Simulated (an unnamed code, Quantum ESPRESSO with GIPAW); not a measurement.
# Telling kinds of oxygen apart in Ca₂Al₂Si₉N₈O₁₁ glass

Silicon aluminium oxynitride glass of composition Ca₂Al₂Si₉N₈O₁₁, as a cell of 32 atoms that classical molecular dynamics quenched from the melt and PBE relaxed. Each point is one O atom, with its shielding from a GIPAW calculation (PBE, Quantum ESPRESSO) and its coupling from the field gradient by the unnamed code.

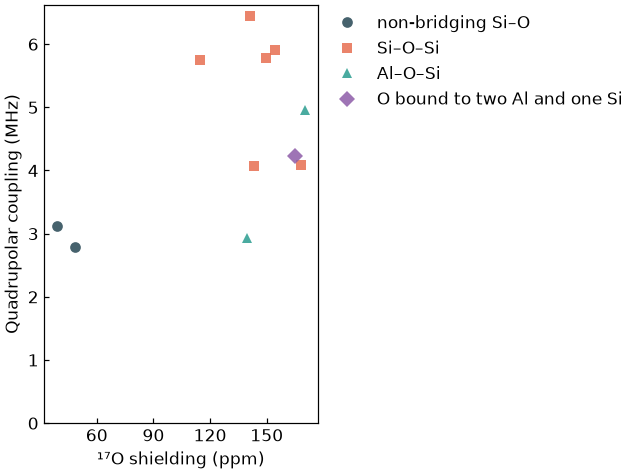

Oxygens bound to one Si and not bridging average 43.4 ppm and oxygens in Al–O–Si bridges 155.0 ppm. The two don't overlap on this axis. Computed so, ¹⁷O couplings come out about 10 to 20 % above those measured in silica. The cell is small and was cooled many orders of magnitude faster than a real melt, so the shares of the kinds of atom aren't those of the real glass; how the kinds differ is what it shows.

Wall times in the study that this comes from, which may hold more runs than are used here (PBE, Ca2Al2Si9N8O11, 32 atoms, k-mesh 2×2×2), on shared hosts:

| program | run | cutoff | hardware | wall time |
| --- | --- | --- | --- | --- |
| unnamed code | cell relaxation | 420 eV | 4 threads of Arm Neoverse V1 | 48 s |
| unnamed code | SCF and fields at the nuclei | 420 eV | 4 threads of Arm Neoverse V1 | 13 s |

Each time is that of one step. Some steps read the files of earlier runs, which need not all be listed here.

[This study's Quantum ESPRESSO runs used a patched development version (8.0dev).]
